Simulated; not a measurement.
# Single-point calculation, with input and output: NaV

System: NaV (4 atoms in the cell).
Method: DFT PBE, scalar-relativistic, plane waves, PAW, spin-polarised.

The structure was made by swapping elements on the sites of another compound; it need not be a known phase. It belongs to a series of runs on one base structure; here: NaTl (B32) type (Fd-3m, No. 227). Figures and captions count atoms from 1; the log counts them from 0 in places.

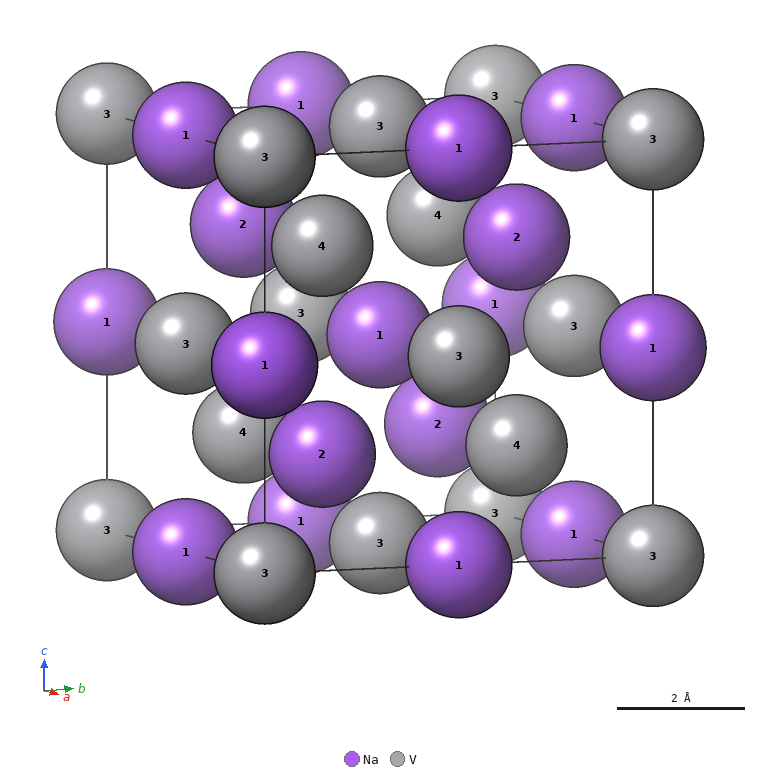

Figure 1. The input geometry (spheres-only view of the cell 4 times as large as that of the calculation, set on its symmetry axes, seen slightly off an axis; atoms are numbered from 1 in the order of the input).

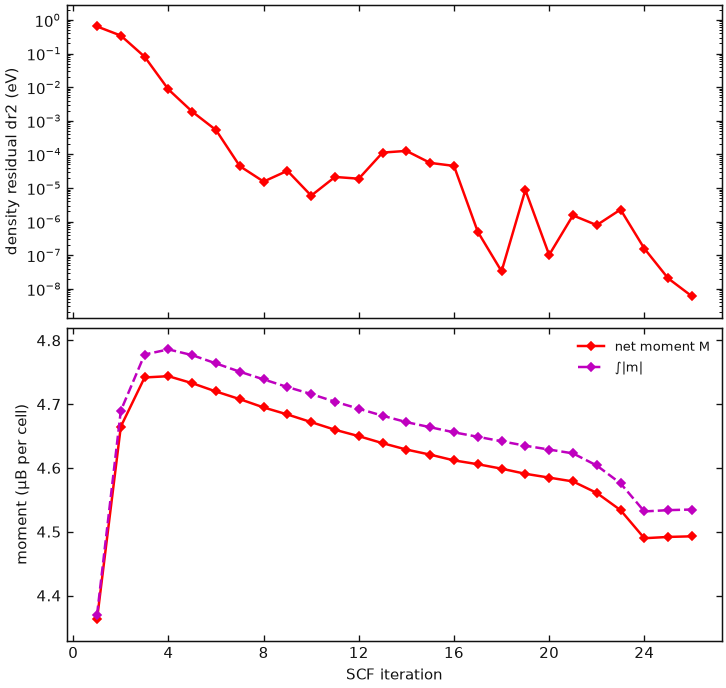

Figure 2. Convergence of the self-consistent field: density residual dr2 and magnetic moment against the SCF iteration. The residual falls unevenly and jumps up by a factor of two or more 6 times on the way down. The net moment goes from 4.4 to 4.5 μB per cell.

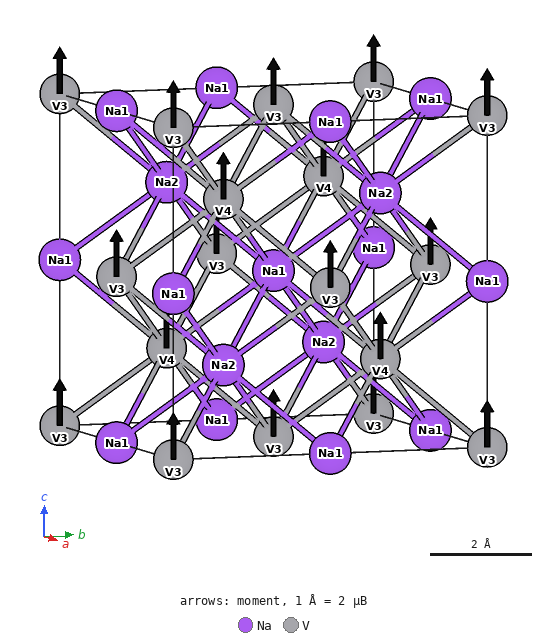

Figure 3. Magnetic moments of the sites as black arrows (ball-and-stick view of the cell 4 times as large as that of the calculation, set on its symmetry axes, seen slightly off an axis; atoms are numbered from 1 in the order of the input); small moments hardly show. The run is collinear, so the axis drawn is arbitrary. Site moments: V3, V4 (1.90 μB). They are counted near the atoms and needn't add up to the moment of the cell.

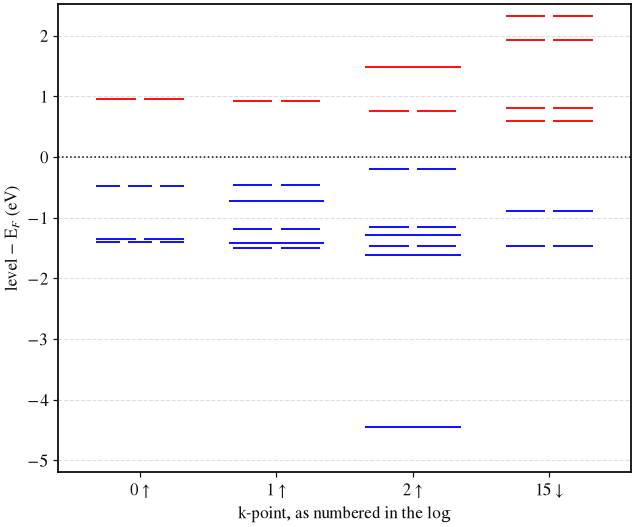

Figure 4. Kohn–Sham levels near the Fermi level (dotted) at the few k-points that the log prints; levels within 0.02 eV of each other stand side by side. The system is metallic on the full mesh.

These pictures come from the run below.

## The input
```yaml
crystal:
  lattice:
    - [0.0, 3.3060048269, 3.3060048269]
    - [3.3060048269, 0.0, 3.3060048269]
    - [3.3060048269, 3.3060048269, 0.0]
  atoms:
    - { symbol: Na, position: [0.5, 0.5, 0.5] }
    - { symbol: Na, position: [0.75, 0.75, 0.75] }
    - { symbol: V, position: [0.0, 0.0, 0.0], spin: 2.0 }
    - { symbol: V, position: [0.25, 0.25, 0.25], spin: 2.0 }
basis:
  ecutwfc: 420
kpoints:
  mp_grid: { grid: [6, 6, 6] }
hamiltonian:
  xc: pbe
scf:
  occupations: { method: gaussian, width: 0.1 }
  lower_state_search: "off"
output:
  forces: true
  stress: true
  eigenvalues: true
  populations: true
magnetization:
  spin_polarized: true
```

Run as:
```bash
dft run input.yaml --threads 1 --pin off --max-ram 2560MiB --backend cpu --events-out ev --progress --plain --runs-dir out
```

## What the program printed
```
Engine: dft, aarch64-unknown-linux-gnu
Pseudopotentials: kind: paw
Pseudopotential: Na, paw, valence charge 9, recommended cutoff 420 eV (normal), Na.paw
Pseudopotential: V, paw, valence charge 13, recommended cutoff 420 eV (normal), V.paw
Functional definition: PBE
  parameter kappa = 0.804
  parameter beta = 0.06672455060314922
  exchange = pbe_x(kappa = kappa, mu = beta*pi^2/3)
  correlation = pbe_c(beta = beta)
Crystal: 4 atoms, lattice volume = 72.267 Å³
Basis set: ecut = 420 eV, 1411 PW (Γ), exchange–correlation on 64×64×64 points (8 copies of the dense FFT grid, shifted against one another)
Bands: 29, of which v1, the nominal top of the filled ones, is band 22 counted from 1 (21 counted from 0)
Symmetry: 48 space group operations
Space group: Fd-3m (ITA 227), of the structure as read, at distance tolerance 4.2e-5 Å
Magnetic group: BNS 227.128 (UNI 1630), of the structure as read, at distance tolerance 4.2e-5 Å
k-points: 16 of 216
Non-local potential: Na, projectors of the file, l = 0: 3, l = 1: 2, l = 2: 1
Non-local potential: V, projectors of the file, l = 0: 3, l = 1: 2, l = 2: 3, l = 3: 1
PAW form: soft (Blöchl's): semilocal exchange-correlation on the pseudo side does not see the compensation charge
PAW one-centre angular grid: Na, 110 points (default); XC on 64 Gauss nodes
PAW one-centre angular grid: V, 590 points (default); XC on 64 Gauss nodes
Initial density: superposition of atomic densities (chi_scale 0.1, normalization cell)
Starting moments: Σ|m| = 4 μB on 2 of 4 sites
Initial wavefunctions: pseudopotential atomic-orbital guess
Functional: x = pbe(κ = 0.804, μ = 0.2195149727645171), c = pbe(β = 0.06672455060314922)
iter 1 solved again at ethr=1.45e-3 eV; its pass at ethr=3.10e-3 eV (dr2=6.40e-1 eV) is discarded
SCF iter   1: F=—  HF=-8792.507743 eV  |F-HF|=—  |Δ(HF+E_count)|=         —  Δρ=2.03e-2 (↑2.02e-2 ↓2.03e-2)  dr2=6.40e-1  dr2_m=2.12e-1  M=4.363 μB ∫|m|=4.370 μB  β_m=1.00  ethr=1.45e-3  ⟨swp⟩=1.0  Hψ=4239  notcnv=0
preconditioner: auto → Kerker (q_TF=auto, 2.512 Å⁻¹)  [metal: Δε(μ)=0.019 eV  Ē_g=2.746 eV  σ=0.100 eV  W_gap=0.11  n_scr=14 (ndim 8)  ℏωp=15.1 eV  f_vac=0.000  D(μ)=5.56/eV (n_scr^D=58)]
spin=Collinear: Kerker preconditioning applied to the charge; magnetization (m = ρ↑ − ρ↓) channel mixes plain (no charge-response kernel on spin).
SCF iter   2: F=—  HF=-8792.781978 eV  |F-HF|=—  |Δ(HF+E_count)|=   2.74e-1  Δρ=1.08e-2 (↑1.08e-2 ↓5.96e-3)  dr2=3.42e-1  dr2_m=1.87e-2  M=4.665 μB ∫|m|=4.690 μB  β_m=1.00  ethr=1.45e-3  ⟨swp⟩=2.1  Hψ=1269  notcnv=0
SCF iter   3: F=—  HF=-8792.682954 eV  |F-HF|=—  |Δ(HF+E_count)|=   9.90e-2  Δρ=4.92e-3 (↑4.92e-3 ↓3.35e-3)  dr2=8.04e-2  dr2_m=2.46e-3  M=4.742 μB ∫|m|=4.778 μB  β_m=1.00  ethr=7.77e-4  ⟨swp⟩=2.0  Hψ=1214  notcnv=0
SCF iter   4: F=—  HF=-8792.646195 eV  |F-HF|=—  |Δ(HF+E_count)|=   3.68e-2  Δρ=2.63e-3 (↑2.63e-3 ↓2.00e-3)  dr2=8.56e-3  dr2_m=3.73e-4  M=4.744 μB ∫|m|=4.786 μB  β_m=1.00  ethr=1.83e-4  ⟨swp⟩=2.5  Hψ=1621  notcnv=0  defer=16
SCF iter   5: F=—  HF=-8792.649131 eV  |F-HF|=—  |Δ(HF+E_count)|=   2.94e-3  Δρ=1.20e-3 (↑1.20e-3 ↓7.39e-4)  dr2=1.87e-3  dr2_m=1.02e-4  M=4.733 μB ∫|m|=4.777 μB  β_m=0.30  ethr=1.95e-5  ⟨swp⟩=2.0  Hψ=1793  notcnv=0  defer=17
SCF iter   6: F=—  HF=-8792.649920 eV  |F-HF|=—  |Δ(HF+E_count)|=   7.88e-4  Δρ=8.65e-4 (↑8.65e-4 ↓5.81e-4)  dr2=5.29e-4  dr2_m=1.87e-4  M=4.720 μB ∫|m|=4.764 μB  β_m=0.30  ethr=4.25e-6  ⟨swp⟩=2.5  Hψ=1631  notcnv=0  defer=17
SCF iter   7: F=—  HF=-8792.650062 eV  |F-HF|=—  |Δ(HF+E_count)|=   1.42e-4  Δρ=7.21e-4 (↑5.25e-4 ↓7.21e-4)  dr2=4.47e-5  dr2_m=2.48e-4  M=4.708 μB ∫|m|=4.751 μB  β_m=0.30  ethr=1.20e-6  ⟨swp⟩=2.0  Hψ=1526  notcnv=0  defer=17
SCF iter   8: F=—  HF=-8792.650512 eV  |F-HF|=—  |Δ(HF+E_count)|=   4.50e-4  Δρ=7.75e-4 (↑6.88e-4 ↓7.75e-4)  dr2=1.55e-5  dr2_m=3.51e-4  M=4.695 μB ∫|m|=4.739 μB  β_m=0.30  ethr=1.02e-7  ⟨swp⟩=2.0  Hψ=1576  notcnv=0  defer=17
SCF iter   9: F=—  HF=-8792.650925 eV  |F-HF|=—  |Δ(HF+E_count)|=   4.14e-4  Δρ=8.29e-4 (↑6.87e-4 ↓8.29e-4)  dr2=3.25e-5  dr2_m=3.77e-4  M=4.684 μB ∫|m|=4.727 μB  β_m=0.30  ethr=3.53e-8  ⟨swp⟩=2.0  Hψ=1645  notcnv=0  defer=17
SCF iter  10: F=—  HF=-8792.651241 eV  |F-HF|=—  |Δ(HF+E_count)|=   3.15e-4  Δρ=8.11e-4 (↑7.73e-4 ↓8.11e-4)  dr2=5.91e-6  dr2_m=4.14e-4  M=4.672 μB ∫|m|=4.716 μB  β_m=0.30  ethr=3.53e-8  ⟨swp⟩=2.0  Hψ=1633  notcnv=0  defer=17
SCF iter  11: F=—  HF=-8792.651517 eV  |F-HF|=—  |Δ(HF+E_count)|=   2.76e-4  Δρ=9.17e-4 (↑9.17e-4 ↓7.57e-4)  dr2=2.13e-5  dr2_m=4.63e-4  M=4.660 μB ∫|m|=4.704 μB  β_m=0.30  ethr=1.34e-8  ⟨swp⟩=2.0  Hψ=1630  notcnv=0  defer=17
SCF iter  12: F=—  HF=-8792.651758 eV  |F-HF|=—  |Δ(HF+E_count)|=   2.41e-4  Δρ=8.97e-4 (↑8.97e-4 ↓7.36e-4)  dr2=1.89e-5  dr2_m=4.41e-4  M=4.650 μB ∫|m|=4.693 μB  β_m=0.30  ethr=1.34e-8  ⟨swp⟩=2.0  Hψ=1635  notcnv=0  defer=17
SCF iter  13: F=—  HF=-8792.651980 eV  |F-HF|=—  |Δ(HF+E_count)|=   2.22e-4  Δρ=1.02e-3 (↑1.02e-3 ↓6.53e-4)  dr2=1.13e-4  dr2_m=4.59e-4  M=4.639 μB ∫|m|=4.682 μB  β_m=0.30  ethr=1.34e-8  ⟨swp⟩=2.0  Hψ=1626  notcnv=0  defer=17
SCF iter  14: F=—  HF=-8792.652163 eV  |F-HF|=—  |Δ(HF+E_count)|=   1.83e-4  Δρ=9.92e-4 (↑9.92e-4 ↓6.09e-4)  dr2=1.27e-4  dr2_m=4.21e-4  M=4.629 μB ∫|m|=4.672 μB  β_m=0.30  ethr=1.34e-8  ⟨swp⟩=2.0  Hψ=1558  notcnv=0  defer=17
SCF iter  15: F=—  HF=-8792.652308 eV  |F-HF|=—  |Δ(HF+E_count)|=   1.45e-4  Δρ=8.55e-4 (↑8.55e-4 ↓6.03e-4)  dr2=5.58e-5  dr2_m=3.51e-4  M=4.621 μB ∫|m|=4.664 μB  β_m=0.30  ethr=1.34e-8  ⟨swp⟩=2.0  Hψ=1625  notcnv=0  defer=17
SCF iter  16: F=—  HF=-8792.652439 eV  |F-HF|=—  |Δ(HF+E_count)|=   1.31e-4  Δρ=7.99e-4 (↑7.99e-4 ↓5.73e-4)  dr2=4.54e-5  dr2_m=3.10e-4  M=4.612 μB ∫|m|=4.656 μB  β_m=0.30  ethr=1.34e-8  ⟨swp⟩=2.0  Hψ=1558  notcnv=0  defer=17
SCF iter  17: F=—  HF=-8792.652546 eV  |F-HF|=—  |Δ(HF+E_count)|=   1.07e-4  Δρ=6.16e-4 (↑6.16e-4 ↓5.93e-4)  dr2=4.99e-7  dr2_m=2.42e-4  M=4.606 μB ∫|m|=4.649 μB  β_m=0.30  ethr=1.34e-8  ⟨swp⟩=2.0  Hψ=1636  notcnv=0  defer=17
SCF iter  18: F=—  HF=-8792.652642 eV  |F-HF|=—  |Δ(HF+E_count)|=   9.64e-5  Δρ=5.71e-4 (↑5.64e-4 ↓5.71e-4)  dr2=3.32e-8  dr2_m=2.14e-4  M=4.599 μB ∫|m|=4.642 μB  β_m=0.30  ethr=1.13e-9  ⟨swp⟩=2.2  Hψ=1645  notcnv=0  defer=17
SCF iter  19: F=—  HF=-8792.652728 eV  |F-HF|=—  |Δ(HF+E_count)|=   8.57e-5  Δρ=6.11e-4 (↑6.11e-4 ↓5.12e-4)  dr2=8.70e-6  dr2_m=2.09e-4  M=4.591 μB ∫|m|=4.635 μB  β_m=0.30  ethr=7.55e-11  ⟨swp⟩=3.6  Hψ=2124  notcnv=0  defer=17
SCF iter  20: F=—  HF=-8792.652801 eV  |F-HF|=—  |Δ(HF+E_count)|=   7.29e-5  Δρ=5.16e-4 (↑5.16e-4 ↓5.05e-4)  dr2=1.02e-7  dr2_m=1.73e-4  M=4.585 μB ∫|m|=4.629 μB  β_m=0.30  ethr=7.55e-11  ⟨swp⟩=3.1  Hψ=2180  notcnv=0  defer=17
Mixer restart at iter 20: flushing history
spin-set hold released at iteration 20 (site moments' squared step at or under half its running peak, from the soft ceiling on): the magnetisation degrees of freedom join the quasi-Newton model from the next iteration; the mixer history was flushed
SCF iter  21: F=—  HF=-8792.652865 eV  |F-HF|=—  |Δ(HF+E_count)|=   6.43e-5  Δρ=5.09e-4 (↑5.09e-4 ↓4.68e-4)  dr2=1.53e-6  dr2_m=1.58e-4  M=4.579 μB ∫|m|=4.623 μB  β_m=0.16  ethr=7.55e-11  ⟨swp⟩=3.0  Hψ=1804  notcnv=0  defer=17
SCF iter  22: F=—  HF=-8792.653042 eV  |F-HF|=—  |Δ(HF+E_count)|=   1.77e-4  Δρ=3.83e-4 (↑3.63e-4 ↓3.83e-4)  dr2=7.85e-7  dr2_m=9.17e-5  M=4.561 μB ∫|m|=4.604 μB  β_m=0.21  ethr=7.55e-11  ⟨swp⟩=3.3  Hψ=2359  notcnv=0  defer=17
SCF iter  23: F=—  HF=-8792.653223 eV  |F-HF|=—  |Δ(HF+E_count)|=   1.81e-4  Δρ=2.46e-4 (↑2.05e-4 ↓2.46e-4)  dr2=2.28e-6  dr2_m=3.31e-5  M=4.534 μB ∫|m|=4.576 μB  β_m=0.57  ethr=7.55e-11  ⟨swp⟩=3.5  Hψ=2396  notcnv=0  defer=17
SCF iter  24: F=—  HF=-8792.653319 eV  |F-HF|=—  |Δ(HF+E_count)|=   9.60e-5  Δρ=2.16e-5 (↑2.16e-5 ↓1.36e-5)  dr2=1.58e-7  dr2_m=1.56e-7  M=4.490 μB ∫|m|=4.532 μB  β_m=0.78  ethr=7.55e-11  ⟨swp⟩=4.0  Hψ=2450  notcnv=0  defer=17
iter 25 did not close the SCF: its close was put off for a magnetic moment that had not settled (scf_convergence_deferred on its scf_iter line)
SCF iter  25: F=-8792.653320 eV  HF=-8792.653320 eV  |F-HF|=3.81e-8  |Δ(HF+E_count)|=   8.65e-7  Δρ=8.63e-6 (↑8.63e-6 ↓4.96e-6)  dr2=2.05e-8  dr2_m=2.52e-8  M=4.492 μB ∫|m|=4.534 μB  β_m=0.89  ethr=7.55e-11  ⟨swp⟩=5.9  Hψ=3475  notcnv=0
SCF iter  26: F=-8792.653320 eV  HF=-8792.653320 eV  |F-HF|=4.13e-9  |Δ(HF+E_count)|=   1.44e-7  Δρ=2.36e-6 (↑2.36e-6 ↓8.17e-7)  dr2=5.99e-9  dr2_m=5.83e-10  M=4.493 μB ∫|m|=4.535 μB  ethr=4.65e-11  ⟨swp⟩=1.7  Hψ=2796  notcnv=0
SCF 1 converged in 26 iterations: F = -8792.653320 eV  dr2 = 5.99e-9
  greatest PAW one-centre occupation: 1.000 electrons in one spin orbital (limit 2), on the Na atom at site 1 (counted from 0), in its partial waves of l = 0
SCF converged after 26 iterations
Magnetization: 4.4930 μB (24.2465 up, 19.7535 down)
Absolute magnetization: 4.5359 μB (∫|ρ↑−ρ↓|, with the PAW one-centre terms)
Spin contamination: 0.0508 ħ² per cell (⟨S²⟩ above its minimum at these occupations)
Per-site moments (μB) at R_I (Å): [(0.0031828396836389478, 1.1810222181158674), (0.0031828396836390003, 1.1810222181158674), (1.9009534679585707, 1.1810222181158676), (1.9009534679585702, 1.1810222181158676)]
Free energy (F): -8792.653320 eV
Harris-Foulkes:  -8792.653320 eV  (|F-HF|=4.13e-9)
Internal energy: -8792.634110 eV  (E = F + TS)
E sigma→0 (E₀):  -8792.643715 eV
Entropy (-TS):   -0.019210 eV (-4.802 meV/atom)
Fermi energy:    8.696642 eV
--- Per-component energies (eV) ---
  E_band       = -832.383340
  E_kinetic    = 908.848130
  E_local      = -4742.596885  (includes V_loc(G=0)·N_el)
  E_nonlocal   = 149.764190
  E_hartree    = 1878.356057
  E_xc         = -334.823143
  E_vxc        = -425.473614  (∫ρ·V_xc dr)
  E_paw        = -2755.333618  (= ΣΔE_a)
  E_vpaw       = -479.642852  (= ΣTr[D̂ρ^β])
  E_aug_tail   = 0.000577  (compensation charges beyond the density's cutoff)
  E_ewald      = -3896.849418
  E_smearing   = -0.019210  (= −TS)
  E_closure    = 0.000000  (closes the sum)
  Σ components = -8792.653320   (vs F -8792.653320, Δ=0.00e0)
--- Forces (eV/Å), atoms counted from 1 ---
  atom   1  Na    -0.00000000    -0.00000000    -0.00000000
  atom   2  Na    -0.00000000    -0.00000000    -0.00000000
  atom   3  V      0.00000000     0.00000000     0.00000000
  atom   4  V      0.00000000    -0.00000000    -0.00000000
  max |Σ_I F_I| component: 5.49e-18 eV/Å
--- Stress (GPa, compression-positive) ---
        5.754757       0.000000      -0.000000
        0.000000       5.754757       0.000000
       -0.000000       0.000000       5.754757
  P = ⅓ Tr σ = 5.7548 GPa (57.548 kbar)
--- Band table (eV; the first three rows and the last of 32) ---
  k-point 0 ↑: bands = ["-56.1773", "-56.1241", "-42.8755", "-42.8350", "-30.0720", "-30.0720", "-30.0720", "-29.9430", "-29.9430", "-29.9430", "-14.8617", "-14.8617", "-14.8617", "-14.7479", "-14.7479", "-14.7479", "3.0769", "7.3035", "7.3035", "7.3035", "7.3392", "7.3392", "8.2106", "8.2106", "8.2106", "9.6487", "9.6487", "14.2577", "14.2577"]
  k-point 1 ↑: bands = ["-56.1746", "-56.1267", "-42.8735", "-42.8370", "-30.0755", "-30.0755", "-30.0706", "-29.9448", "-29.9396", "-29.9396", "-14.8662", "-14.8662", "-14.8634", "-14.7483", "-14.7435", "-14.7435", "3.3874", "7.2040", "7.2040", "7.2829", "7.5174", "7.5174", "7.9737", "8.2418", "8.2418", "9.6112", "9.6112", "12.0710", "13.4110"]
  k-point 2 ↑: bands = ["-56.1682", "-56.1331", "-42.8687", "-42.8419", "-30.0818", "-30.0818", "-30.0674", "-29.9487", "-29.9334", "-29.9334", "-14.8744", "-14.8744", "-14.8681", "-14.7478", "-14.7357", "-14.7357", "4.2514", "7.0878", "7.2324", "7.2324", "7.4054", "7.5400", "7.5400", "8.5059", "8.5059", "9.4550", "9.4550", "10.1805", "12.5625"]
  k-point 15 ↓: bands = ["-54.3697", "-54.3697", "-42.8562", "-42.8562", "-28.3308", "-28.3308", "-28.2415", "-28.2415", "-28.1510", "-28.1510", "-14.9004", "-14.9004", "-14.8114", "-14.8114", "-14.7201", "-14.7201", "7.2276", "7.2276", "7.8061", "7.8061", "9.2906", "9.2906", "9.4967", "9.4967", "10.6232", "10.6232", "11.0113", "11.0113", "11.2637"]
--- Löwdin populations: 4 sites ---
  site symbol       q [e]    m [muB]
     0     Na      8.7890    -0.0376
     1     Na      8.7890    -0.0376
     2      V     13.0137     2.2122
     3      V     13.0137     2.2122
  spilling = 0.008969 (of n_electrons = 44.000000)
```

## File populations.tsv
```
# site	symbol	l	j	q_up	q_dn
# orbitals = lowdin
# n_electrons = 44.000000
# spilling = 0.008969
0	Na	0_2S	-	0.990035	0.989639
0	Na	0_3S	-	0.387412	0.426314
0	Na	1_2P	-	2.998267	2.997343
1	Na	0_2S	-	0.990035	0.989639
1	Na	0_3S	-	0.387412	0.426314
1	Na	1_2P	-	2.998267	2.997343
2	V	0_3S	-	0.994994	0.995164
2	V	0_4S	-	0.515174	0.513204
2	V	1_3P	-	2.997867	2.995696
2	V	2_3D	-	3.104895	0.896674
3	V	0_3S	-	0.994994	0.995164
3	V	0_4S	-	0.515174	0.513204
3	V	1_3P	-	2.997867	2.995696
3	V	2_3D	-	3.104895	0.896674
```

## Key numbers

- outcome: converged
- space group (tolerance 0.01 Å): Fd-3m (227)
- electrons treated: 44
- free energy: −8792.6533 eV
- Fermi energy: 8.697 eV
- gap on the k-point mesh: none (metallic)
- net moment of the cell: 4.49 μB
- integrated absolute moment: 4.54 μB
- pressure: 5.75 GPa
- largest force (length of the vector): under 0.001 eV/Å
- hardware: 1 thread of Arm Neoverse V1, 24 GiB of memory available, shared host
- wall time: 13 s
- peak memory: 0.34 GiB

The cell is under a pressure of 5.8 GPa at this level, so it is not at its equilibrium volume.
